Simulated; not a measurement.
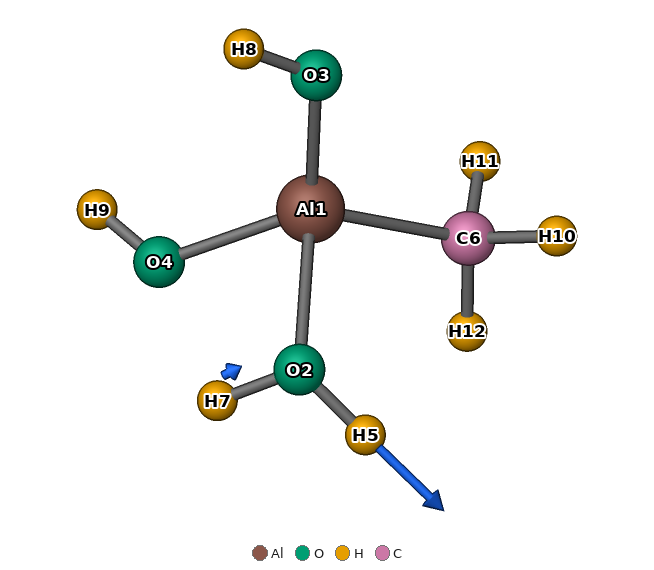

The arrows show one normal mode. Harmonic vibrations computed with RKS PBE0-D4/def2-TZVP at a stationary point of the same level.

What kind of motion is it?

Mostly O–H stretching.

Estimate its harmonic wavenumber.

3884 cm⁻¹; it is mode 28 of 30 counted from the lowest.

Time and hardware: the PBE0-D4/def2-TZVP vibrational analysis behind this (12 atoms in its input) took 80 s (wall time) on 8 threads of Intel Xeon at 2.6 GHz. The host was shared, and the program was a development build.
